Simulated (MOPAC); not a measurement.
**C2H8AlN (SMILES CC[NH][AlH2]) at 4 levels**

Wanted: a comparison of 4 runs (PM3, PM6, PM6-D3H4, PM7) of C2H8AlN. 

The results are computed with MOPAC 23.2.5.

2 further runs of the same task are left out: 1 that didn't finish, 1 set aside as unsound or not needed.

## Step 1: Starting point

C2H8AlN has 12 atoms, charge 0, and is taken as a singlet. As SMILES, `CC[NH][AlH2]`. The shape comes from GFN2-xTB, which is rough for such elements, and wasn't checked as a minimum. This is one conformer, not always the lowest.

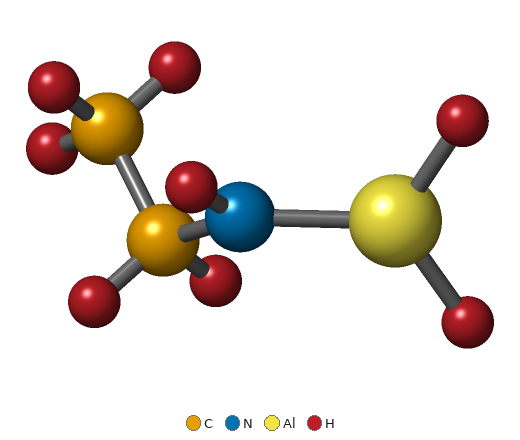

The structure, seen from a chosen angle (carbon amber, nitrogen blue, aluminium yellow, hydrogen red).

## Step 2: Energy and forces at PM3 (run 1)

job.mop

```
DISP BONDS GRADIENTS 1SCF PM3 AUX(PRECISION=6) T=10M THREADS=1
C2H8AlN gradient

C      0.088720 +1     1.688680 +1    -0.243100 +1
C     -0.683000 +1     0.485370 +1     0.293890 +1
N      0.194010 +1    -0.649820 +1     0.574740 +1
Al     0.395550 +1    -2.207430 +1    -0.268500 +1
H     -0.592660 +1     2.506410 +1    -0.465170 +1
H      0.618950 +1     1.412660 +1    -1.152730 +1
H      0.817300 +1     2.031090 +1     0.489360 +1
H     -1.228670 +1     0.779040 +1     1.199620 +1
H     -1.415070 +1     0.159040 +1    -0.450770 +1
H      0.820220 +1    -0.401140 +1     1.338670 +1
H      1.799900 +1    -2.755110 +1    -0.592200 +1
H     -0.815260 +1    -3.048790 +1    -0.723810 +1
```

Launch:

```bash
$ mopac job.mop
```

job.out:

```text
MOPAC v23.2.5
PM3 CALCULATION RESULTS
[...]
           Empirical Formula: C2 H8 N Al  =    12 atoms
      MOLECULAR POINT GROUP   :   C1
[...]
     SCF FIELD WAS ACHIEVED
[...]
                              SUM =         37.56393 KCAL/MOL = FINAL HEAT OF FORMATION
          TOTAL ENERGY            =       -571.13901 EV
          ELECTRONIC ENERGY       =      -2005.95228 EV
          CORE-CORE REPULSION     =       1434.81327 EV
          COSMO AREA              =        128.58 SQUARE ANGSTROMS
          COSMO VOLUME            =        117.90 CUBIC ANGSTROMS
          GRADIENT NORM           =         60.29409          =       17.40540 PER ATOM
          IONIZATION POTENTIAL    =          9.325826 EV
          HOMO LUMO ENERGIES (EV) =         -9.326 -1.939
          NO. OF FILLED LEVELS    =         12
          MOLECULAR WEIGHT        =         73.0734         POINT GROUP:  C1
[...]
                             CARTESIAN COORDINATES
   1    C        0.088720000     1.688680000    -0.243100000
   2    C       -0.683000000     0.485370000     0.293890000
   3    N        0.194010000    -0.649820000     0.574740000
   4   Al        0.395550000    -2.207430000    -0.268500000
   5    H       -0.592660000     2.506410000    -0.465170000
   6    H        0.618950000     1.412660000    -1.152730000
   7    H        0.817300000     2.031090000     0.489360000
   8    H       -1.228670000     0.779040000     1.199620000
   9    H       -1.415070000     0.159040000    -0.450770000
  10    H        0.820220000    -0.401140000     1.338670000
  11    H        1.799900000    -2.755110000    -0.592200000
  12    H       -0.815260000    -3.048790000    -0.723810000
[...]
              NET ATOMIC CHARGES AND DIPOLE CONTRIBUTIONS
  ATOM NO.   TYPE          CHARGE      No. of ELECS.   s-Pop       p-Pop
    1          C          -0.125483        4.1255     1.14203     2.98345
    2          C          -0.070816        4.0708     1.16515     2.90566
    3          N          -0.136472        5.1365     1.42551     3.71096
    4         Al           0.382193        2.6178     0.48489     2.13292
    5          H           0.049148        0.9509     0.95085
    6          H           0.046466        0.9535     0.95353
    7          H           0.042185        0.9578     0.95781
    8          H           0.048551        0.9514     0.95145
    9          H           0.060315        0.9397     0.93968
   10          H           0.054215        0.9458     0.94578
   11          H          -0.176548        1.1765     1.17655
   12          H          -0.173754        1.1738     1.17375
 DIPOLE           X         Y         Z       TOTAL
 POINT-CHG.    -0.387     1.513     0.513     1.644
 HYBRID         0.031     0.851     0.561     1.020
 SUM           -0.357     2.365     1.074     2.622
[...]
 * JOB ENDED NORMALLY *
[...]
```

Run time: 0.04 s. Hardware: 1 thread of Arm Neoverse N1, shared host.

## Step 3: Energy and gradient at PM6 (run 2)

calc.mop

```
PM6 1SCF BONDS GRADIENTS DISP AUX(PRECISION=6) THREADS=1
C2H8AlN, PM6

C      0.088720 1     1.688680 1    -0.243100 1
C     -0.683000 1     0.485370 1     0.293890 1
N      0.194010 1    -0.649820 1     0.574740 1
Al     0.395550 1    -2.207430 1    -0.268500 1
H     -0.592660 1     2.506410 1    -0.465170 1
H      0.618950 1     1.412660 1    -1.152730 1
H      0.817300 1     2.031090 1     0.489360 1
H     -1.228670 1     0.779040 1     1.199620 1
H     -1.415070 1     0.159040 1    -0.450770 1
H      0.820220 1    -0.401140 1     1.338670 1
H      1.799900 1    -2.755110 1    -0.592200 1
H     -0.815260 1    -3.048790 1    -0.723810 1
```

Launch:

```bash
$ mopac calc.mop
```

calc.out (excerpt; [...] marks lines left out):

```text
MOPAC v23.2.5
PM6 CALCULATION RESULTS
[...]
           Empirical Formula: C2 H8 N Al  =    12 atoms
      MOLECULAR POINT GROUP   :   C1
[...]
     SCF FIELD WAS ACHIEVED
[...]
                              SUM =         51.02894 KCAL/MOL = FINAL HEAT OF FORMATION
          TOTAL ENERGY            =       -582.40178 EV
          ELECTRONIC ENERGY       =      -2077.44942 EV
          CORE-CORE REPULSION     =       1495.04765 EV
          COSMO AREA              =        128.58 SQUARE ANGSTROMS
          COSMO VOLUME            =        117.90 CUBIC ANGSTROMS
          GRADIENT NORM           =         53.29595          =       15.38521 PER ATOM
          IONIZATION POTENTIAL    =          8.610523 EV
          HOMO LUMO ENERGIES (EV) =         -8.611  1.485
          NO. OF FILLED LEVELS    =         12
          MOLECULAR WEIGHT        =         73.0734         POINT GROUP:  C1
[...]
                             CARTESIAN COORDINATES
   1    C        0.088720000     1.688680000    -0.243100000
   2    C       -0.683000000     0.485370000     0.293890000
[...]
              NET ATOMIC CHARGES AND DIPOLE CONTRIBUTIONS
  ATOM NO.   TYPE          CHARGE      No. of ELECS.   s-Pop       p-Pop       d-Pop
    1          C          -0.524818        4.5248     1.09029     3.43453
    2          C           0.016857        3.9831     1.06545     2.91769
    3          N          -0.668864        5.6689     1.51751     4.15135
    4         Al           0.442238        2.5578     1.00407     1.51648     0.03721
    5          H           0.151741        0.8483     0.84826
    6          H           0.159966        0.8400     0.84003
    7          H           0.153831        0.8462     0.84617
    8          H           0.103237        0.8968     0.89676
    9          H           0.114742        0.8853     0.88526
   10          H           0.242628        0.7574     0.75737
   11          H          -0.097092        1.0971     1.09709
   12          H          -0.094466        1.0945     1.09447
 DIPOLE           X         Y         Z       TOTAL
 POINT-CHG.    -0.317     0.269    -0.132     0.436
 HYBRID         0.328     0.585     0.418     0.790
 SUM            0.011     0.854     0.286     0.901
[...]
 * JOB ENDED NORMALLY *
[...]
```

Wall time 0.04 s (1 thread of Arm Neoverse N1, shared host).

## Step 4: Energy and forces at PM6-D3H4 (run 3)

input.mop

```
PM6-D3H4 1SCF BONDS GRADIENTS DISP THREADS=1 AUX(PRECISION=6)
C2H8AlN charge 0

C      0.088720 1     1.688680 1    -0.243100 1
C     -0.683000 1     0.485370 1     0.293890 1
N      0.194010 1    -0.649820 1     0.574740 1
Al     0.395550 1    -2.207430 1    -0.268500 1
H     -0.592660 1     2.506410 1    -0.465170 1
H      0.618950 1     1.412660 1    -1.152730 1
H      0.817300 1     2.031090 1     0.489360 1
H     -1.228670 1     0.779040 1     1.199620 1
H     -1.415070 1     0.159040 1    -0.450770 1
H      0.820220 1    -0.401140 1     1.338670 1
H      1.799900 1    -2.755110 1    -0.592200 1
H     -0.815260 1    -3.048790 1    -0.723810 1
```

Launch:

```bash
$ mopac input.mop
```

input.out (excerpt; [...] marks lines left out):

```text
MOPAC v23.2.5
PM6-D3H4 CALCULATION RESULTS
[...]
           Empirical Formula: C2 H8 N Al  =    12 atoms
      MOLECULAR POINT GROUP   :   C1
[...]
     SCF FIELD WAS ACHIEVED
[...]
                              SUM =         58.34112 KCAL/MOL = FINAL HEAT OF FORMATION
          TOTAL ENERGY            =       -582.40178 EV
          ELECTRONIC ENERGY       =      -2077.44942 EV
          CORE-CORE REPULSION     =       1495.04765 EV
          COSMO AREA              =        128.58 SQUARE ANGSTROMS
          COSMO VOLUME            =        117.90 CUBIC ANGSTROMS
          GRADIENT NORM           =         64.19223          =       18.53070 PER ATOM
          IONIZATION POTENTIAL    =          8.610523 EV
          HOMO LUMO ENERGIES (EV) =         -8.611  1.485
          NO. OF FILLED LEVELS    =         12
          MOLECULAR WEIGHT        =         73.0734         POINT GROUP:  C1
[...]
                             CARTESIAN COORDINATES
   1    C        0.088720000     1.688680000    -0.243100000
   2    C       -0.683000000     0.485370000     0.293890000
[...]
              NET ATOMIC CHARGES AND DIPOLE CONTRIBUTIONS
  ATOM NO.   TYPE          CHARGE      No. of ELECS.   s-Pop       p-Pop       d-Pop
    1          C          -0.524818        4.5248     1.09029     3.43453
    2          C           0.016857        3.9831     1.06545     2.91769
    3          N          -0.668864        5.6689     1.51751     4.15135
    4         Al           0.442238        2.5578     1.00407     1.51648     0.03721
    5          H           0.151741        0.8483     0.84826
    6          H           0.159966        0.8400     0.84003
    7          H           0.153831        0.8462     0.84617
    8          H           0.103237        0.8968     0.89676
    9          H           0.114742        0.8853     0.88526
   10          H           0.242628        0.7574     0.75737
   11          H          -0.097092        1.0971     1.09709
   12          H          -0.094466        1.0945     1.09447
 DIPOLE           X         Y         Z       TOTAL
 POINT-CHG.    -0.317     0.269    -0.132     0.436
 HYBRID         0.328     0.585     0.418     0.790
 SUM            0.011     0.854     0.286     0.901
[...]
 * JOB ENDED NORMALLY *
[...]
```

Wall time 0.04 s (1 thread of Arm Neoverse N1, shared host).

## Step 5: Energy and gradient at PM7 (run 4)

job.mop

```
PM7 1SCF DISP GRADIENTS BONDS AUX(PRECISION=9) THREADS=1
C2H8AlN, PM7

C 0.088720 1 1.688680 1 -0.243100 1
C -0.683000 1 0.485370 1 0.293890 1
N 0.194010 1 -0.649820 1 0.574740 1
Al 0.395550 1 -2.207430 1 -0.268500 1
H -0.592660 1 2.506410 1 -0.465170 1
H 0.618950 1 1.412660 1 -1.152730 1
H 0.817300 1 2.031090 1 0.489360 1
H -1.228670 1 0.779040 1 1.199620 1
H -1.415070 1 0.159040 1 -0.450770 1
H 0.820220 1 -0.401140 1 1.338670 1
H 1.799900 1 -2.755110 1 -0.592200 1
H -0.815260 1 -3.048790 1 -0.723810 1
```

Launch:

```bash
$ mopac job.mop
```

job.out (excerpt; [...] marks lines left out):

```text
MOPAC v23.2.5
PM7 CALCULATION RESULTS
[...]
           Empirical Formula: C2 H8 N Al  =    12 atoms
      MOLECULAR POINT GROUP   :   C1
[...]
     SCF FIELD WAS ACHIEVED
[...]
                              SUM =         12.31145 KCAL/MOL = FINAL HEAT OF FORMATION
          TOTAL ENERGY            =       -604.44024 EV
          ELECTRONIC ENERGY       =      -2110.26885 EV
          CORE-CORE REPULSION     =       1505.82861 EV
          COSMO AREA              =        128.58 SQUARE ANGSTROMS
          COSMO VOLUME            =        117.90 CUBIC ANGSTROMS
          GRADIENT NORM           =        149.98078          =       43.29572 PER ATOM
          IONIZATION POTENTIAL    =         10.452759 EV
          HOMO LUMO ENERGIES (EV) =        -10.453 -0.316
          NO. OF FILLED LEVELS    =         12
          MOLECULAR WEIGHT        =         73.0734         POINT GROUP:  C1
[...]
                             CARTESIAN COORDINATES
   1    C        0.088720000     1.688680000    -0.243100000
   2    C       -0.683000000     0.485370000     0.293890000
[...]
              NET ATOMIC CHARGES AND DIPOLE CONTRIBUTIONS
  ATOM NO.   TYPE          CHARGE      No. of ELECS.   s-Pop       p-Pop       d-Pop
    1          C          -0.475956        4.4760     1.05711     3.41884
    2          C          -0.030993        4.0310     1.04515     2.98584
    3          N          -0.581894        5.5819     1.53314     4.04875
    4         Al           0.387268        2.6127     0.34950     1.54226     0.72097
    5          H           0.151477        0.8485     0.84852
    6          H           0.158051        0.8419     0.84195
    7          H           0.148699        0.8513     0.85130
    8          H           0.127494        0.8725     0.87251
    9          H           0.143544        0.8565     0.85646
   10          H           0.287736        0.7123     0.71226
   11          H          -0.161466        1.1615     1.16147
   12          H          -0.153960        1.1540     1.15396
 DIPOLE           X         Y         Z       TOTAL
 POINT-CHG.    -0.673     2.548     0.811     2.757
 HYBRID         0.286     0.896     0.848     1.267
 SUM           -0.387     3.444     1.659     3.842
[...]
 * JOB ENDED NORMALLY *
[...]
```

Run time: 0.04 s. Hardware: 1 thread of Arm Neoverse N1, shared host.

## Step 6: All runs side by side

```csv
run,level,heat of formation (kcal/mol),dipole moment (D),HOMO energy (eV),LUMO energy (eV),wall time
1,PM3,37.56,2.62,-9.33,-1.94,0.04 s
2,PM6,51.03,0.90,-8.61,1.49,0.04 s
3,PM6-D3H4,58.34,0.90,-8.61,1.49,0.04 s
4,PM7,12.31,3.84,-10.45,-0.32,0.04 s
```

## Step 7: What came out

| quantity | value |
| --- | --- |
| run 4: total energy | -22.21277 Eh |
| run 4: dipole moment | 3.84 D |
| run 4: HOMO energy | -10.45 eV |
| run 4: LUMO energy | -0.32 eV |
| run 4: HOMO–LUMO gap | 10.14 eV |
| run 4: dispersion energy | -1.29 kJ/mol |
| run 4: heat of formation at this unrelaxed shape | 12.3 kcal/mol |
| run 4: largest force on an atom | 5.312 eV/Å |

**Reading.** The dipole moment (its size) runs from 0.90 D (PM6) to 3.84 D (PM7). The HOMO–LUMO gap runs from 7.39 eV (PM3) to 10.14 eV (PM7). Force-field and semi-empirical energies have zeros of their own, so their totals don't compare. All runs together took 0.16 s, the longest 0.04 s.
